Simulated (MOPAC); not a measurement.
# MNDOD run of CH4BBrO (SMILES CB(O)Br), part 2 of 2

MOPAC 23.2.5. The steps go on from the part before.

### 3 The doublet cation: a geometry optimisation at MNDOD

Input file ch4bbro.mop:

```
MNDOD GNORM=0.05 CYCLES=300 CHARGE=1 DISP UHF AUX(PRECISION=9) THREADS=1
job CH4BBrO

C -0.155069 1 1.013413 1 -0.013472 1
B 0.054414 1 -0.537035 1 -0.078401 1
O 0.684127 1 -1.190904 1 0.903889 1
Br -0.602894 1 -1.512781 1 -1.592962 1
H 0.263052 1 1.465026 1 0.908764 1
H 0.336597 1 1.493641 1 -0.885469 1
H -1.239942 1 1.246573 1 -0.049443 1
H 0.807240 1 -2.128046 1 0.858576 1
```

Run with:

```
$ mopac ch4bbro.mop
```

ch4bbro.out:

```text
MOPAC v23.2.5
MNDOD CALCULATION RESULTS

 *  MNDOD      - The MNDOD Hamiltonian to be used
 *  UHF        - UNRESTRICTED HARTREE-FOCK CALCULATION
 *
 *
 *
 *                 CHARGE ON SYSTEM = +1
 *
 *
 *
 *  THREADS=1  - MULTI-THREADING NOT USED
 *  CYCLES=    - DO A MAXIMUM OF 300 STEPS
 *  GNORM      - EXIT WHEN GRADIENT NORM DROPS BELOW 0.050
 *  AUX        - OUTPUT AUXILIARY INFORMATION
 *  DISP       - PRINT DISPERSION AND HYDROGEN BOND ENERGIES
MNDOD GNORM=0.05 CYCLES=300 CHARGE=1 DISP UHF AUX(PRECISION=9) THREADS=1
 job CH4BBrO

   ATOM   CHEMICAL          X               Y               Z
  NUMBER   SYMBOL      (ANGSTROMS)     (ANGSTROMS)     (ANGSTROMS)

     1       C         -0.15506900  *   1.01341300  *  -0.01347200  *
     2       B          0.05441400  *  -0.53703500  *  -0.07840100  *
     3       O          0.68412700  *  -1.19090400  *   0.90388900  *
     4      Br         -0.60289400  *  -1.51278100  *  -1.59296200  *
     5       H          0.26305200  *   1.46502600  *   0.90876400  *
     6       H          0.33659700  *   1.49364100  *  -0.88546900  *
     7       H         -1.23994200  *   1.24657300  *  -0.04944300  *
     8       H          0.80724000  *  -2.12804600  *   0.85857600  *

          CARTESIAN COORDINATES

    NO.       ATOM           X           Y           Z

     1         C         -0.1551      1.0134     -0.0135
     2         B          0.0544     -0.5370     -0.0784
     3         O          0.6841     -1.1909      0.9039
     4        Br         -0.6029     -1.5128     -1.5930
     5         H          0.2631      1.4650      0.9088
     6         H          0.3366      1.4936     -0.8855
     7         H         -1.2399      1.2466     -0.0494
     8         H          0.8072     -2.1280      0.8586

           Empirical Formula: C H4 O B Br  =     8 atoms

      MOLECULAR POINT GROUP   :   Cs

          UHF CALCULATION, NO. OF ALPHA ELECTRONS =   12
                           NO. OF BETA  ELECTRONS =   11

          Geometry optimization using EF

          DIAGONAL MATRIX USED AS START HESSIAN

 CYCLE:     1 TIME:   0.016 TIME LEFT:  2.00D  GRAD.:    58.829 HEAT:  119.9460
 CYCLE:     2 TIME:   0.004 TIME LEFT:  2.00D  GRAD.:    79.273 HEAT:  119.6847
 CYCLE:     3 TIME:   0.000 TIME LEFT:  2.00D  GRAD.:    34.717 HEAT:  118.6321
 CYCLE:     4 TIME:   0.004 TIME LEFT:  2.00D  GRAD.:    35.345 HEAT:  118.5444
 CYCLE:     5 TIME:   0.000 TIME LEFT:  2.00D  GRAD.:    26.019 HEAT:  118.2680
 CYCLE:     6 TIME:   0.004 TIME LEFT:  2.00D  GRAD.:    19.051 HEAT:  118.1171
 CYCLE:     7 TIME:   0.000 TIME LEFT:  2.00D  GRAD.:     8.694 HEAT:  117.9596
 CYCLE:     8 TIME:   0.004 TIME LEFT:  2.00D  GRAD.:     9.792 HEAT:  117.8608
 CYCLE:     9 TIME:   0.000 TIME LEFT:  2.00D  GRAD.:     5.991 HEAT:  117.7872
 CYCLE:    10 TIME:   0.000 TIME LEFT:  2.00D  GRAD.:     5.155 HEAT:  117.7366
 CYCLE:    11 TIME:   0.004 TIME LEFT:  2.00D  GRAD.:     7.843 HEAT:  117.7264
 CYCLE:    12 TIME:   0.000 TIME LEFT:  2.00D  GRAD.:     2.627 HEAT:  117.7031
 CYCLE:    13 TIME:   0.004 TIME LEFT:  2.00D  GRAD.:     1.931 HEAT:  117.6931
 CYCLE:    14 TIME:   0.000 TIME LEFT:  2.00D  GRAD.:     2.044 HEAT:  117.6870
 CYCLE:    15 TIME:   0.000 TIME LEFT:  2.00D  GRAD.:     1.569 HEAT:  117.6826
 CYCLE:    16 TIME:   0.004 TIME LEFT:  2.00D  GRAD.:     1.068 HEAT:  117.6798
 CYCLE:    17 TIME:   0.000 TIME LEFT:  2.00D  GRAD.:     0.712 HEAT:  117.6784
 CYCLE:    18 TIME:   0.000 TIME LEFT:  2.00D  GRAD.:     0.453 HEAT:  117.6778
 CYCLE:    19 TIME:   0.004 TIME LEFT:  2.00D  GRAD.:     0.292 HEAT:  117.6776
 CYCLE:    20 TIME:   0.000 TIME LEFT:  2.00D  GRAD.:     0.240 HEAT:  117.6774
 CYCLE:    21 TIME:   0.000 TIME LEFT:  2.00D  GRAD.:     0.239 HEAT:  117.6773
 CYCLE:    22 TIME:   0.004 TIME LEFT:  2.00D  GRAD.:     0.201 HEAT:  117.6772
 CYCLE:    23 TIME:   0.000 TIME LEFT:  2.00D  GRAD.:     0.130 HEAT:  117.6771
 CYCLE:    24 TIME:   0.000 TIME LEFT:  2.00D  GRAD.:     0.102 HEAT:  117.6771
 CYCLE:    25 TIME:   0.000 TIME LEFT:  2.00D  GRAD.:     0.068 HEAT:  117.6771
 CYCLE:    26 TIME:   0.004 TIME LEFT:  2.00D  GRAD.:     0.052 HEAT:  117.6771
 CYCLE:    27 TIME:   0.000 TIME LEFT:  2.00D  GRAD.:     0.045 HEAT:  117.6771

     GRADIENT =  0.04470 IS LESS THAN CUTOFF =  0.05000

 -------------------------------------------------------------------------------
 MNDOD GNORM=0.05 CYCLES=300 CHARGE=1 DISP UHF AUX(PRECISION=9) THREADS=1
 job CH4BBrO

     GEOMETRY OPTIMISED USING EIGENVECTOR FOLLOWING (EF).
     SCF FIELD WAS ACHIEVED

                              MNDOD CALCULATION

          FINAL HEAT OF FORMATION =        117.67707 KCAL/MOL =     492.36084 KJ/MOL

          TOTAL ENERGY            =     -18885.16502 KCAL/MOL = ELECTRONIC ENERGY + CORE-CORE REPULSION
          ENERGY OF ATOMS         =      19002.84209 KCAL/MOL
                              SUM =        117.67707 KCAL/MOL
          DISPERSION ENERGY       =          0.00000 KCAL/MOL
                              SUM =        117.67707 KCAL/MOL = FINAL HEAT OF FORMATION

          TOTAL ENERGY            =       -818.92221 EV
          ELECTRONIC ENERGY       =      -2155.29587 EV
          CORE-CORE REPULSION     =       1336.37367 EV
          COSMO AREA              =        111.99 SQUARE ANGSTROMS
          COSMO VOLUME            =         97.69 CUBIC ANGSTROMS

          GRADIENT NORM           =          0.04470          =       0.01580 PER ATOM
          IONIZATION POTENTIAL    =         16.656439 EV
          ALPHA SOMO LUMO (EV)    =        -17.145 -5.767
          BETA  SOMO LUMO (EV)    =        -16.656 -9.647
          NO. OF ALPHA ELECTRONS  =         12
          NO. OF BETA  ELECTRONS  =         11
          MOLECULAR WEIGHT        =        122.7560         POINT GROUP:  Cs

          MOLECULAR DIMENSIONS (Angstroms)

            Atom       Atom       Distance
            H     8    H     6     4.10940
            H     5   Br     4     3.75278
            H     6    H     7     1.76101

          SCF CALCULATIONS        =         33

          WALL-CLOCK TIME         =      0.062 SECONDS
          COMPUTATION TIME        =      0.061 SECONDS

   ATOM   CHEMICAL          X               Y               Z
  NUMBER   SYMBOL      (ANGSTROMS)     (ANGSTROMS)     (ANGSTROMS)

     1       C         -0.16657763  *   0.99837835  *  -0.03968478  *
     2       B          0.08462579  *  -0.55765395  *  -0.02737231  *
     3       O          0.69686628  *  -1.19757538  *   0.93021121  *
     4      Br         -0.62100436  *  -1.48644530  *  -1.62196384  *
     5       H          0.26245474  *   1.44398798  *   0.88236804  *
     6       H          0.32297086  *   1.45729786  *  -0.92269854  *
     7       H         -1.25526841  *   1.20817844  *  -0.06827527  *
     8       H          0.88807157  *  -2.12075122  *   1.01775942  *

                             CARTESIAN COORDINATES

   1    C       -0.166577628     0.998378352    -0.039684777
   2    B        0.084625789    -0.557653950    -0.027372308
   3    O        0.696866282    -1.197575376     0.930211208
   4   Br       -0.621004364    -1.486445296    -1.621963839
   5    H        0.262454741     1.443987977     0.882368041
   6    H        0.322970857     1.457297856    -0.922698544
   7    H       -1.255268407     1.208178440    -0.068275272
   8    H        0.888071574    -2.120751221     1.017759417

           Empirical Formula: C H4 O B Br  =     8 atoms

      MOLECULAR POINT GROUP   :   Cs

          ALPHA EIGENVALUES
 -48.51866 -36.86230 -28.74112 -27.25680 -22.33836 -20.65733 -20.32358 -18.55260
 -18.47606 -18.07015 -17.15631 -17.14527  -5.76684  -4.18504  -2.15756  -0.40884
  -0.38916   0.00097   1.28111   2.09275  29.06430  29.28680  29.30723  29.95908
  30.07912

           BETA EIGENVALUES
 -48.52044 -36.80998 -27.84559 -26.50768 -21.29800 -20.64477 -20.07478 -18.53079
 -18.47584 -16.98734 -16.65644  -9.64679  -5.50441  -4.18771  -2.09902  -0.39832
  -0.38496   0.00824   1.29013   2.11915  30.14848  30.25828  30.61845  30.63970
  30.78776

              NET ATOMIC CHARGES AND DIPOLE CONTRIBUTIONS

  ATOM NO.   TYPE          CHARGE      No. of ELECS.   s-Pop       p-Pop       d-Pop
    1          C           0.047174        3.9528     1.21521     2.73762
    2          B          -0.041900        3.0419     1.24489     1.79701
    3          O          -0.147940        6.1479     1.71376     4.43418
    4         Br           0.680492        6.3195     1.94125     4.36230     0.01596
    5          H           0.077934        0.9221     0.92207
    6          H           0.049600        0.9504     0.95040
    7          H           0.049961        0.9500     0.95004
    8          H           0.284678        0.7153     0.71532
 DIPOLE           X         Y         Z       TOTAL
 POINT-CHG.     0.048    -0.306     0.003     0.310
 HYBRID         0.322    -0.745     0.385     0.898
 SUM            0.370    -1.051     0.388     1.180

          ATOMIC ORBITAL ELECTRON POPULATIONS

     Atom    s        px        py        pz      x^2-y^2     xz        z^2       yz        xy
    1  C   1.21521   0.95258   0.80728   0.97775
    2  B   1.24489   0.46383   0.76145   0.57173
    3  O   1.71376   1.60167   1.30782   1.52469
    4 Br   1.94125   1.79950   1.06234   1.50046   0.00231   0.00377   0.00425   0.00442   0.00121
    5  H   0.92207
    6  H   0.95040
    7  H   0.95004
    8  H   0.71532

                    (SZ)    =    0.500000
                    (S**2)  =    0.753588

          ATOMIC ORBITAL SPIN POPULATIONS

    Atom   Total    s     px     py     pz   x^2-y^2  xz     z^2    yz     xy
         Atomic
    1  C  0.0148  0.001  0.001  0.012  0.001
    2  B -0.0231  0.001 -0.004 -0.008 -0.013
    3  O -0.0033  0.001 -0.001 -0.000 -0.003
    4 Br  1.0096  0.012  0.087  0.820  0.091 -0.000 -0.000  0.000  0.000  0.000
    5  H  0.0033  0.003
    6  H -0.0009 -0.001
    7  H -0.0009 -0.001
    8  H  0.0005  0.001

 *                    *
 * JOB ENDED NORMALLY *
 *                    *

 TOTAL JOB TIME:             0.06 SECONDS

 == MOPAC DONE ==
```

Wall time 0.08 s (1 thread of Intel Xeon 6975P-C (Granite Rapids), shared host).

Step by step:

| step | energy from the first frame kept (eV) | largest force (eV/Å) |
| --- | --- | --- |
| 0 | 0.0000 | 1.9053 |
| 2 | -0.0570 | 0.9493 |
| 4 | -0.0728 | 0.6168 |
| 6 | -0.0861 | 0.2249 |
| 8 | -0.0936 | 0.1603 |
| 10 | -0.0963 | 0.2167 |
| 12 | -0.0977 | 0.0397 |
| 14 | -0.0981 | 0.0451 |
| 16 | -0.0983 | 0.0150 |
| 18 | -0.0984 | 0.0070 |
| 20 | -0.0984 | 0.0059 |
| 22 | -0.0984 | 0.0035 |
| 24 | -0.0984 | 0.0014 |
| 26 | -0.0984 | 0.0011 |

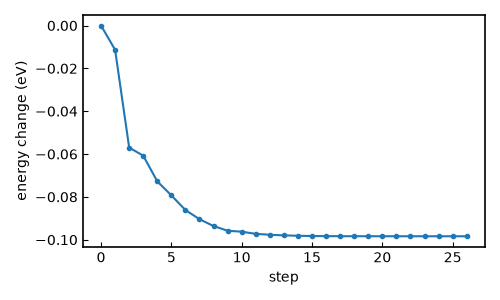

Energy along the run.

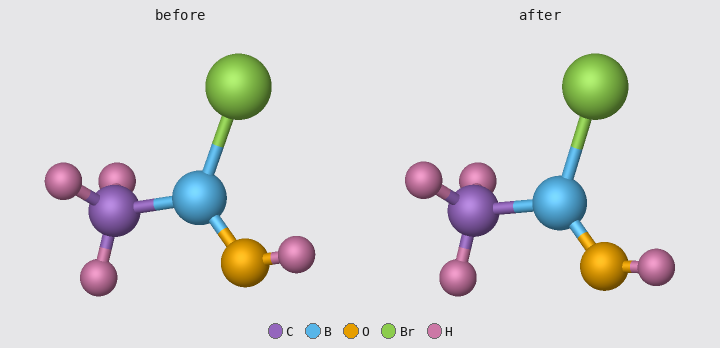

Before and after, at one scale.

After the run. Bond lengths: C1–B2 1.576 Å, B2–O3 1.304 Å, B2–Br4 1.976 Å, C1–H5 1.110 Å, C1–H6 1.109 Å, C1–H7 1.109 Å, O3–H8 0.947 Å. Angles: C1–B2–O3 124.4°, C1–B2–Br4 113.6°, O3–B2–Br4 122.0°, B2–C1–H5 109.2°, B2–C1–H6 110.1°, B2–C1–H7 110.1°, B2–O3–H8 129.9°, H5–C1–H6 108.9°, H5–C1–H7 109.0°, H6–C1–H7 109.5°.

### 4 Summary of results

The summary covers parts 1 to 2.

At MNDOD:

| quantity | value |
| --- | --- |
| run 1, MNDOD: total energy at the end | -30.46366 Eh |
| run 1, MNDOD: dipole moment | 1.29 D |
| run 1, MNDOD: HOMO energy | -10.36 eV |
| run 1, MNDOD: LUMO energy | 0.59 eV |
| run 1, MNDOD: HOMO–LUMO gap | 10.95 eV |
| run 1, MNDOD: heat of formation | -113.8 kcal/mol |
| doublet cation: total energy at the end | -30.09484 Eh |
| doublet cation: HOMO energy (over α and β) | -16.66 eV |
| doublet cation: LUMO energy (over α and β) | -9.65 eV |
| doublet cation: heat of formation | 117.7 kcal/mol |
| doublet cation: ⟨S²⟩ | 0.754 |
| adiabatic ionisation energy (to the doublet cation, no zero-point term) | 10.036 eV |

The adiabatic ionisation energy (to the doublet cation, no zero-point term) is 10.04 eV (968 kJ/mol). The optimisation (run 1, MNDOD) took 23 steps and changed the energy by -0.116 eV. The optimisation (doublet cation) took 26 steps and changed the energy by -0.098 eV.
